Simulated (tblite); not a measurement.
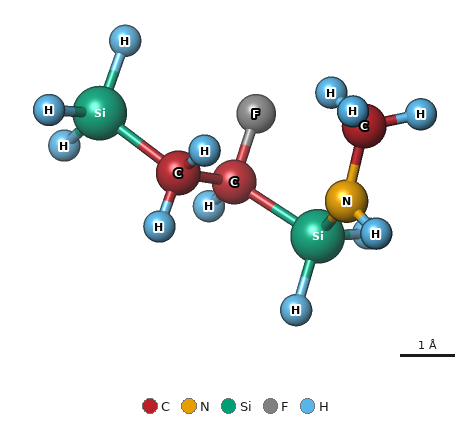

**Figure 1.** The input geometry (ball-and-stick view, seen at a tilt).

**Frequency calculation of C₃H₁₂FNSi₂**

System: C₃H₁₂FNSi₂.
Method: GFN2-xTB harmonic vibrations, gas phase (tblite 0.8.0).

The input
```
{"job": {"kind": "ir", "xc": "GFN2-xTB", "basis": "xTB"}, "charge": 0, "multiplicity": 1}
C     -2.196571     0.515575     1.394496
N     -1.923780     0.952936     0.040489
Si    -1.259512    -0.041364    -1.190606
C      0.393447    -0.747881    -0.508043
F      0.105252    -1.726639     0.450841
C      1.307489     0.295517     0.113389
Si     2.874434    -0.458705     0.891769
H     -3.204956     0.103398     1.503241
H     -1.484323    -0.255527     1.674346
H     -2.092103     1.356762     2.083938
H     -2.569832     1.672510    -0.248497
H     -0.974461     0.874400    -2.294624
H     -2.059664    -1.195238    -1.626705
H      0.932747    -1.291030    -1.293508
H      1.570587     1.007977    -0.668940
H      0.747560     0.849987     0.867645
H      3.624082    -1.164364    -0.152149
H      2.515395    -1.379486     1.966984
H      3.684405     0.640426     1.424231
```

The first line tells a small driver script what to run in tblite; the rest is the geometry in Å.

Machine: 1 CPU thread, shared host.

Command:
```bash
OMP_NUM_THREADS=1 python <driver script> task.json out
```

The program's output
```
mode    cm-1     km/mol
  1      41.4      0.09
  2      61.6      1.44
  3     102.4      1.18
  4     113.6      0.74
  5     124.2      1.13
  6     162.0      0.45
  7     171.7      4.20
  8     213.3      2.40
  9     270.8      0.97
 10     352.9     13.66
 11     421.0      4.69
 12     507.3     31.03
 13     511.6    173.49
 14     531.7     38.36
 15     537.5     13.84
 16     594.6      4.80
 17     685.6     87.94
 18     724.7    197.65
 19     751.3     25.53
 20     766.4    148.52
 21     772.6    242.17
 22     785.7    166.04
 23     794.6    302.54
 24     795.4    217.93
 25     840.0    156.19
 26     955.8     98.30
 27    1066.8     11.45
 28    1068.1     18.85
 29    1109.5      1.98
 30    1136.9     11.49
 31    1158.3     79.61
 32    1202.0     30.70
 33    1281.6     10.51
 34    1318.5      8.77
 35    1363.4     59.05
 36    1427.1      0.45
 37    1465.2      1.18
 38    1488.6      3.69
 39    1504.5      2.49
 40    2199.5    361.53
 41    2244.9    314.25
 42    2251.1    342.31
 43    2273.6    278.15
 44    2298.7    284.32
 45    2903.7     57.78
 46    2924.1     67.03
 47    2967.2     55.46
 48    2981.2     43.66
 49    2992.9     19.09
 50    3054.3     11.04
 51    3437.2      3.07
```

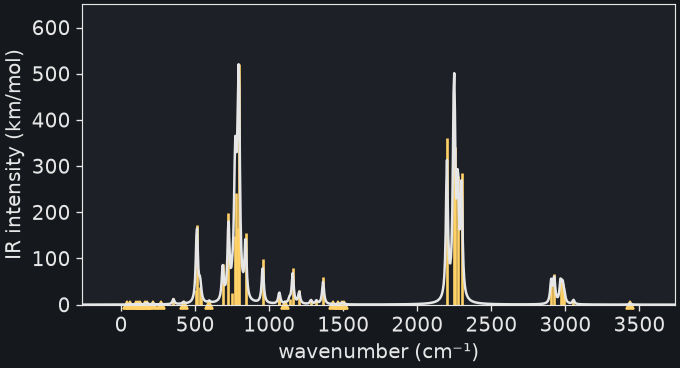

**Figure 2.** Harmonic infrared spectrum, unscaled: sticks (degenerate modes added up, dark ones marked on the axis) with a Lorentzian envelope of 16 cm⁻¹ full width, scaled to the tallest stick. 51 modes from 41 to 3437 cm⁻¹, none imaginary. The strongest line is at 795 cm⁻¹ (520 km/mol).

Summary

```json
{"quantity": "outcome", "value": "converged"}
{"quantity": "total energy", "value": "−643.9438 eV"}
{"quantity": "zero-point energy", "value": "88.2170 kcal/mol"}
{"quantity": "wall time", "value": "0.76 s"}
{"quantity": "peak memory", "value": "0.18 GiB"}
```

Hardware used: one thread of Arm Neoverse V1. The machine was shared with other jobs.
